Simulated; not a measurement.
TiH$_{3}$BrClO$_{2}$F: molecular dynamics (part 1 of 3)

TiH$_{3}$BrClO$_{2}$F, computed with RHF/def2-SVP.

It belongs to a series of runs on one base structure; here: dynamics from the highest image of the converged band.

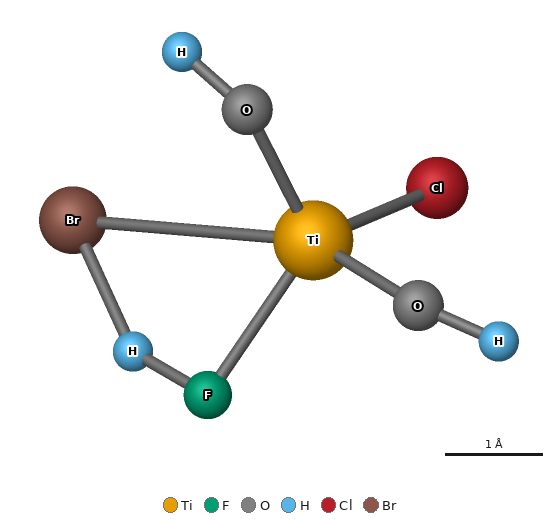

Fig. 1: The input geometry (ball-and-stick view, seen at a tilt). Sticks mark near contacts.

Input file:
```yaml
crystal:
  periodic: [false, false, false]
  atoms:
    - { symbol: Ti, position_ang: [-0.183785, -0.171188, -0.096831] }
    - { symbol: F, position_ang: [-0.168783, -0.395568, 1.850996] }
    - { symbol: O, position_ang: [1.515069, -0.029663, -0.287789] }
    - { symbol: H, position_ang: [2.362589, -0.376142, -0.526063] }
    - { symbol: O, position_ang: [-0.815818, 1.296707, -0.75864] }
    - { symbol: H, position_ang: [-1.712746, 1.607064, -0.794284] }
    - { symbol: Cl, position_ang: [-0.695268, -1.97059, -1.267308] }
    - { symbol: Br, position_ang: [-2.855135, -0.266243, 1.35757] }
    - { symbol: H, position_ang: [-1.269222, -0.381077, 2.00535] }
basis:
  gaussian: { orbitals: def2-SVP }
hamiltonian:
  xc: hf
md:
  timestep: 0.5
  n_steps: 200
  ensemble: nve
  temperature: 300.0
  initial_velocities: maxwell_boltzmann
  seed: 2575
```

Run as:
```bash
dft run input.yaml --threads 4 --pin off --max-ram 5120MiB --backend cpu --events-out ev --progress --plain --runs-dir out
```

Log:
```
Engine: dft, x86_64-unknown-linux-gnu
Functional definition: HF
  exchange = exact_x
  correlation = 0
1490 factors; integrals over basis functions are off by at most 3.5e-4 eV
mean field evaluation 1: about -112391.4004 eV, gradient 6.5e1 eV
mean field evaluation 2: about -112391.5109 eV, gradient 6.5e1 eV
mean field evaluation 4: about -112400.6115 eV, gradient 6.8e0 eV
mean field evaluation 8: about -112400.7561 eV, gradient 7.8e-1 eV
mean field -112400.75953021 eV, -4130.6517247640 hartree, gradient 5.6e-5 eV, S^2 0.000000; 0 other end points of the search recorded, 0 dependent functions left out
the calculation of the forces begins
reference -112400.75953021 eV, -4130.6517247640 hartree; 51, 51 occupied and 87, 87 virtual orbitals, 1490 factors
md step     0: t =     0.00 fs  T =   300.0 K  F+E_penalty+E_count = -112400.75953021 eV  E_kin = 0.271446 eV  conserved = -112400.48808421 eV  (43 SCF iters)
these checks for a lower state are left out or cut short: starts, cluster_reference, orbital_swaps, neighbouring_geometries, increment
1490 factors; integrals over basis functions are off by at most 3.7e-4 eV
mean field evaluation 16: about -112400.5576 eV, gradient 8.8e-3 eV
mean field -112400.74942547 eV, -4130.6513534216 hartree, gradient 1.2e-5 eV, S^2 0.000000; 0 other end points of the search recorded, 0 dependent functions left out
the calculation of the forces begins
reference -112400.74942547 eV, -4130.6513534216 hartree; 51, 51 occupied and 87, 87 virtual orbitals, 1490 factors
md step     1: t =     0.50 fs  T =   289.2 K  F+E_penalty+E_count = -112400.74942547 eV  E_kin = 0.261634 eV  conserved = -112400.48779100 eV  (44 SCF iters)
[... from here on the SCF iterations and repeated set-up lines of each step are left out, up to the last step ...]
md step     2: t =     1.00 fs  T =   262.9 K  F+E_penalty+E_count = -112400.72462339 eV  E_kin = 0.237844 eV  conserved = -112400.48677964 eV  (45 SCF iters)
md step     3: t =     1.50 fs  T =   237.7 K  F+E_penalty+E_count = -112400.70082960 eV  E_kin = 0.215117 eV  conserved = -112400.48571256 eV  (45 SCF iters)
md step     4: t =     2.00 fs  T =   230.6 K  F+E_penalty+E_count = -112400.69413824 eV  E_kin = 0.208673 eV  conserved = -112400.48546547 eV  (45 SCF iters)
md step     5: t =     2.50 fs  T =   245.3 K  F+E_penalty+E_count = -112400.70824055 eV  E_kin = 0.221992 eV  conserved = -112400.48624875 eV  (45 SCF iters)
md step     6: t =     3.00 fs  T =   269.7 K  F+E_penalty+E_count = -112400.73140474 eV  E_kin = 0.244033 eV  conserved = -112400.48737162 eV  (45 SCF iters)
md step     7: t =     3.50 fs  T =   285.7 K  F+E_penalty+E_count = -112400.74646754 eV  E_kin = 0.258484 eV  conserved = -112400.48798394 eV  (44 SCF iters)
md step     8: t =     4.00 fs  T =   282.6 K  F+E_penalty+E_count = -112400.74352709 eV  E_kin = 0.255734 eV  conserved = -112400.48779316 eV  (44 SCF iters)
md step     9: t =     4.50 fs  T =   262.8 K  F+E_penalty+E_count = -112400.72486638 eV  E_kin = 0.237804 eV  conserved = -112400.48706269 eV  (44 SCF iters)
md step    10: t =     5.00 fs  T =   237.8 K  F+E_penalty+E_count = -112400.70140378 eV  E_kin = 0.215159 eV  conserved = -112400.48624440 eV  (45 SCF iters)
md step    11: t =     5.50 fs  T =   221.2 K  F+E_penalty+E_count = -112400.68581182 eV  E_kin = 0.200108 eV  conserved = -112400.48570364 eV  (45 SCF iters)
md step    12: t =     6.00 fs  T =   222.1 K  F+E_penalty+E_count = -112400.68663224 eV  E_kin = 0.200994 eV  conserved = -112400.48563821 eV  (45 SCF iters)
md step    13: t =     6.50 fs  T =   241.9 K  F+E_penalty+E_count = -112400.70499407 eV  E_kin = 0.218916 eV  conserved = -112400.48607853 eV  (44 SCF iters)
md step    14: t =     7.00 fs  T =   273.2 K  F+E_penalty+E_count = -112400.73411497 eV  E_kin = 0.247225 eV  conserved = -112400.48689021 eV  (44 SCF iters)
md step    15: t =     7.50 fs  T =   302.7 K  F+E_penalty+E_count = -112400.76160461 eV  E_kin = 0.273847 eV  conserved = -112400.48775737 eV  (44 SCF iters)
md step    16: t =     8.00 fs  T =   316.5 K  F+E_penalty+E_count = -112400.77463897 eV  E_kin = 0.286414 eV  conserved = -112400.48822501 eV  (44 SCF iters)
md step    17: t =     8.50 fs  T =   308.5 K  F+E_penalty+E_count = -112400.76702709 eV  E_kin = 0.279111 eV  conserved = -112400.48791577 eV  (44 SCF iters)
md step    18: t =     9.00 fs  T =   284.8 K  F+E_penalty+E_count = -112400.74459135 eV  E_kin = 0.257676 eV  conserved = -112400.48691533 eV  (44 SCF iters)
md step    19: t =     9.50 fs  T =   262.3 K  F+E_penalty+E_count = -112400.72329609 eV  E_kin = 0.237359 eV  conserved = -112400.48593685 eV  (71 SCF iters)
md step    20: t =    10.00 fs  T =   257.0 K  F+E_penalty+E_count = -112400.71836597 eV  E_kin = 0.232579 eV  conserved = -112400.48578729 eV  (44 SCF iters)
md step    21: t =    10.50 fs  T =   271.9 K  F+E_penalty+E_count = -112400.73250801 eV  E_kin = 0.245990 eV  conserved = -112400.48651814 eV  (44 SCF iters)
md step    22: t =    11.00 fs  T =   295.9 K  F+E_penalty+E_count = -112400.75510477 eV  E_kin = 0.267718 eV  conserved = -112400.48738705 eV  (44 SCF iters)
md step    23: t =    11.50 fs  T =   315.3 K  F+E_penalty+E_count = -112400.77293654 eV  E_kin = 0.285257 eV  conserved = -112400.48767938 eV  (43 SCF iters)
md step    24: t =    12.00 fs  T =   324.5 K  F+E_penalty+E_count = -112400.78092508 eV  E_kin = 0.293621 eV  conserved = -112400.48730408 eV  (44 SCF iters)
md step    25: t =    12.50 fs  T =   328.8 K  F+E_penalty+E_count = -112400.78411196 eV  E_kin = 0.297472 eV  conserved = -112400.48663966 eV  (44 SCF iters)
md step    26: t =    13.00 fs  T =   338.5 K  F+E_penalty+E_count = -112400.79237297 eV  E_kin = 0.306255 eV  conserved = -112400.48611784 eV  (45 SCF iters)
md step    27: t =    13.50 fs  T =   362.3 K  F+E_penalty+E_count = -112400.81379171 eV  E_kin = 0.327804 eV  conserved = -112400.48598739 eV  (45 SCF iters)
md step    28: t =    14.00 fs  T =   402.5 K  F+E_penalty+E_count = -112400.85050243 eV  E_kin = 0.364198 eV  conserved = -112400.48630465 eV  (44 SCF iters)
md step    29: t =    14.50 fs  T =   453.8 K  F+E_penalty+E_count = -112400.89758730 eV  E_kin = 0.410606 eV  conserved = -112400.48698117 eV  (44 SCF iters)
md step    30: t =    15.00 fs  T =   504.6 K  F+E_penalty+E_count = -112400.94440686 eV  E_kin = 0.456587 eV  conserved = -112400.48781999 eV  (44 SCF iters)
md step    31: t =    15.50 fs  T =   541.0 K  F+E_penalty+E_count = -112400.97798162 eV  E_kin = 0.489501 eV  conserved = -112400.48848101 eV  (44 SCF iters)
md step    32: t =    16.00 fs  T =   552.6 K  F+E_penalty+E_count = -112400.98851300 eV  E_kin = 0.499971 eV  conserved = -112400.48854164 eV  (44 SCF iters)
md step    33: t =    16.50 fs  T =   539.5 K  F+E_penalty+E_count = -112400.97586290 eV  E_kin = 0.488119 eV  conserved = -112400.48774371 eV  (44 SCF iters)
md step    34: t =    17.00 fs  T =   515.7 K  F+E_penalty+E_count = -112400.95300652 eV  E_kin = 0.466628 eV  conserved = -112400.48637809 eV  (43 SCF iters)
md step    35: t =    17.50 fs  T =   503.7 K  F+E_penalty+E_count = -112400.94106730 eV  E_kin = 0.455739 eV  conserved = -112400.48532853 eV  (43 SCF iters)
md step    36: t =    18.00 fs  T =   520.2 K  F+E_penalty+E_count = -112400.95602058 eV  E_kin = 0.470647 eV  conserved = -112400.48537359 eV  (43 SCF iters)
md step    37: t =    18.50 fs  T =   564.7 K  F+E_penalty+E_count = -112400.99741710 eV  E_kin = 0.510986 eV  conserved = -112400.48643123 eV  (43 SCF iters)
md step    38: t =    19.00 fs  T =   621.6 K  F+E_penalty+E_count = -112401.04997971 eV  E_kin = 0.562428 eV  conserved = -112400.48755195 eV  (43 SCF iters)
md step    39: t =    19.50 fs  T =   672.3 K  F+E_penalty+E_count = -112401.09638494 eV  E_kin = 0.608309 eV  conserved = -112400.48807572 eV  (43 SCF iters)
md step    40: t =    20.00 fs  T =   707.3 K  F+E_penalty+E_count = -112401.12789504 eV  E_kin = 0.639975 eV  conserved = -112400.48791985 eV  (42 SCF iters)
md step    41: t =    20.50 fs  T =   728.1 K  F+E_penalty+E_count = -112401.14625045 eV  E_kin = 0.658830 eV  conserved = -112400.48742018 eV  (43 SCF iters)
md step    42: t =    21.00 fs  T =   742.6 K  F+E_penalty+E_count = -112401.15889520 eV  E_kin = 0.671934 eV  conserved = -112400.48696080 eV  (42 SCF iters)
md step    43: t =    21.50 fs  T =   758.4 K  F+E_penalty+E_count = -112401.17300313 eV  E_kin = 0.686229 eV  conserved = -112400.48677422 eV  (42 SCF iters)
md step    44: t =    22.00 fs  T =   778.8 K  F+E_penalty+E_count = -112401.19159806 eV  E_kin = 0.704681 eV  conserved = -112400.48691680 eV  (43 SCF iters)
md step    45: t =    22.50 fs  T =   801.4 K  F+E_penalty+E_count = -112401.21246234 eV  E_kin = 0.725155 eV  conserved = -112400.48730748 eV  (43 SCF iters)
md step    46: t =    23.00 fs  T =   819.6 K  F+E_penalty+E_count = -112401.22938505 eV  E_kin = 0.741624 eV  conserved = -112400.48776143 eV  (42 SCF iters)
md step    47: t =    23.50 fs  T =   825.8 K  F+E_penalty+E_count = -112401.23523286 eV  E_kin = 0.747223 eV  conserved = -112400.48800996 eV  (43 SCF iters)
md step    48: t =    24.00 fs  T =   816.3 K  F+E_penalty+E_count = -112401.22636134 eV  E_kin = 0.738590 eV  conserved = -112400.48777120 eV  (43 SCF iters)
md step    49: t =    24.50 fs  T =   795.7 K  F+E_penalty+E_count = -112401.20690911 eV  E_kin = 0.719928 eV  conserved = -112400.48698151 eV  (43 SCF iters)
md step    50: t =    25.00 fs  T =   777.2 K  F+E_penalty+E_count = -112401.18933281 eV  E_kin = 0.703257 eV  conserved = -112400.48607611 eV  (43 SCF iters)
md step    51: t =    25.50 fs  T =   775.4 K  F+E_penalty+E_count = -112401.18744338 eV  E_kin = 0.701596 eV  conserved = -112400.48584750 eV  (42 SCF iters)
md step    52: t =    26.00 fs  T =   793.5 K  F+E_penalty+E_count = -112401.20468682 eV  E_kin = 0.718005 eV  conserved = -112400.48668198 eV  (70 SCF iters)
md step    53: t =    26.50 fs  T =   818.5 K  F+E_penalty+E_count = -112401.22865117 eV  E_kin = 0.740614 eV  conserved = -112400.48803679 eV  (42 SCF iters)
md step    54: t =    27.00 fs  T =   828.9 K  F+E_penalty+E_count = -112401.23896140 eV  E_kin = 0.750012 eV  conserved = -112400.48894944 eV  (42 SCF iters)
md step    55: t =    27.50 fs  T =   809.7 K  F+E_penalty+E_count = -112401.22149116 eV  E_kin = 0.732588 eV  conserved = -112400.48890330 eV  (42 SCF iters)
md step    56: t =    28.00 fs  T =   760.9 K  F+E_penalty+E_count = -112401.17652179 eV  E_kin = 0.688465 eV  conserved = -112400.48805721 eV  (43 SCF iters)
md step    57: t =    28.50 fs  T =   696.2 K  F+E_penalty+E_count = -112401.11687149 eV  E_kin = 0.629960 eV  conserved = -112400.48691166 eV  (42 SCF iters)
md step    58: t =    29.00 fs  T =   634.9 K  F+E_penalty+E_count = -112401.06041159 eV  E_kin = 0.574464 eV  conserved = -112400.48594766 eV  (42 SCF iters)
md step    59: t =    29.50 fs  T =   593.4 K  F+E_penalty+E_count = -112401.02243034 eV  E_kin = 0.536959 eV  conserved = -112400.48547159 eV  (43 SCF iters)
md step    60: t =    30.00 fs  T =   580.2 K  F+E_penalty+E_count = -112401.01056466 eV  E_kin = 0.524968 eV  conserved = -112400.48559700 eV  (42 SCF iters)
md step    61: t =    30.50 fs  T =   593.1 K  F+E_penalty+E_count = -112401.02287999 eV  E_kin = 0.536629 eV  conserved = -112400.48625134 eV  (43 SCF iters)
md step    62: t =    31.00 fs  T =   621.0 K  F+E_penalty+E_count = -112401.04909649 eV  E_kin = 0.561931 eV  conserved = -112400.48716564 eV  (44 SCF iters)
md step    63: t =    31.50 fs  T =   648.9 K  F+E_penalty+E_count = -112401.07501809 eV  E_kin = 0.587123 eV  conserved = -112400.48789461 eV  (42 SCF iters)
md step    64: t =    32.00 fs  T =   664.9 K  F+E_penalty+E_count = -112401.08956980 eV  E_kin = 0.601586 eV  conserved = -112400.48798386 eV  (42 SCF iters)
md step    65: t =    32.50 fs  T =   667.8 K  F+E_penalty+E_count = -112401.09156756 eV  E_kin = 0.604231 eV  conserved = -112400.48733614 eV  (44 SCF iters)
md step    66: t =    33.00 fs  T =   667.8 K  F+E_penalty+E_count = -112401.09073490 eV  E_kin = 0.604237 eV  conserved = -112400.48649781 eV  (44 SCF iters)
md step    67: t =    33.50 fs  T =   677.5 K  F+E_penalty+E_count = -112401.09935193 eV  E_kin = 0.613043 eV  conserved = -112400.48630937 eV  (44 SCF iters)
md step    68: t =    34.00 fs  T =   699.7 K  F+E_penalty+E_count = -112401.12008950 eV  E_kin = 0.633068 eV  conserved = -112400.48702171 eV  (43 SCF iters)
md step    69: t =    34.50 fs  T =   723.4 K  F+E_penalty+E_count = -112401.14247692 eV  E_kin = 0.654508 eV  conserved = -112400.48796856 eV  (44 SCF iters)
md step    70: t =    35.00 fs  T =   734.0 K  F+E_penalty+E_count = -112401.15242659 eV  E_kin = 0.664129 eV  conserved = -112400.48829749 eV  (44 SCF iters)
md step    71: t =    35.50 fs  T =   726.1 K  F+E_penalty+E_count = -112401.14476862 eV  E_kin = 0.657006 eV  conserved = -112400.48776225 eV  (44 SCF iters)
md step    72: t =    36.00 fs  T =   707.9 K  F+E_penalty+E_count = -112401.12728916 eV  E_kin = 0.640520 eV  conserved = -112400.48676905 eV  (44 SCF iters)
md step    73: t =    36.50 fs  T =   695.3 K  F+E_penalty+E_count = -112401.11501614 eV  E_kin = 0.629096 eV  conserved = -112400.48592048 eV  (44 SCF iters)
md step    74: t =    37.00 fs  T =   702.3 K  F+E_penalty+E_count = -112401.12113929 eV  E_kin = 0.635480 eV  conserved = -112400.48565969 eV  (44 SCF iters)
md step    75: t =    37.50 fs  T =   734.3 K  F+E_penalty+E_count = -112401.15041007 eV  E_kin = 0.664408 eV  conserved = -112400.48600198 eV  (44 SCF iters)
md step    76: t =    38.00 fs  T =   785.7 K  F+E_penalty+E_count = -112401.19771938 eV  E_kin = 0.710899 eV  conserved = -112400.48682000 eV  (44 SCF iters)
md step    77: t =    38.50 fs  T =   842.6 K  F+E_penalty+E_count = -112401.25022215 eV  E_kin = 0.762388 eV  conserved = -112400.48783451 eV  (43 SCF iters)
md step    78: t =    39.00 fs  T =   887.6 K  F+E_penalty+E_count = -112401.29183543 eV  E_kin = 0.803143 eV  conserved = -112400.48869270 eV  (43 SCF iters)
md step    79: t =    39.50 fs  T =   906.3 K  F+E_penalty+E_count = -112401.30903727 eV  E_kin = 0.820043 eV  conserved = -112400.48899397 eV  (43 SCF iters)
md step    80: t =    40.00 fs  T =   893.9 K  F+E_penalty+E_count = -112401.29723038 eV  E_kin = 0.808790 eV  conserved = -112400.48844047 eV  (43 SCF iters)
md step    81: t =    40.50 fs  T =   859.7 K  F+E_penalty+E_count = -112401.26506779 eV  E_kin = 0.777909 eV  conserved = -112400.48715830 eV  (43 SCF iters)
md step    82: t =    41.00 fs  T =   824.7 K  F+E_penalty+E_count = -112401.23207058 eV  E_kin = 0.746198 eV  conserved = -112400.48587284 eV  (44 SCF iters)
md step    83: t =    41.50 fs  T =   809.1 K  F+E_penalty+E_count = -112401.21755755 eV  E_kin = 0.732091 eV  conserved = -112400.48546636 eV  (44 SCF iters)
md step    84: t =    42.00 fs  T =   819.6 K  F+E_penalty+E_count = -112401.22774409 eV  E_kin = 0.741601 eV  conserved = -112400.48614275 eV  (44 SCF iters)
md step    85: t =    42.50 fs  T =   846.0 K  F+E_penalty+E_count = -112401.25273671 eV  E_kin = 0.765498 eV  conserved = -112400.48723821 eV  (48 SCF iters)
md step    86: t =    43.00 fs  T =   871.0 K  F+E_penalty+E_count = -112401.27603948 eV  E_kin = 0.788097 eV  conserved = -112400.48794199 eV  (43 SCF iters)
md step    87: t =    43.50 fs  T =   882.6 K  F+E_penalty+E_count = -112401.28660288 eV  E_kin = 0.798638 eV  conserved = -112400.48796505 eV  (43 SCF iters)
md step    88: t =    44.00 fs  T =   879.8 K  F+E_penalty+E_count = -112401.28362076 eV  E_kin = 0.796084 eV  conserved = -112400.48753660 eV  (44 SCF iters)
md step    89: t =    44.50 fs  T =   869.2 K  F+E_penalty+E_count = -112401.27348525 eV  E_kin = 0.786435 eV  conserved = -112400.48705061 eV  (45 SCF iters)
md step    90: t =    45.00 fs  T =   858.8 K  F+E_penalty+E_count = -112401.26384834 eV  E_kin = 0.777054 eV  conserved = -112400.48679460 eV  (45 SCF iters)
```

Timing: the run behind this (9 atoms in its input) took 2.9 min (wall time) on 4 threads of AMD EPYC 9R45 (Zen 5), with a peak memory of 0.44 GiB. The host was shared, and the program was a development build.
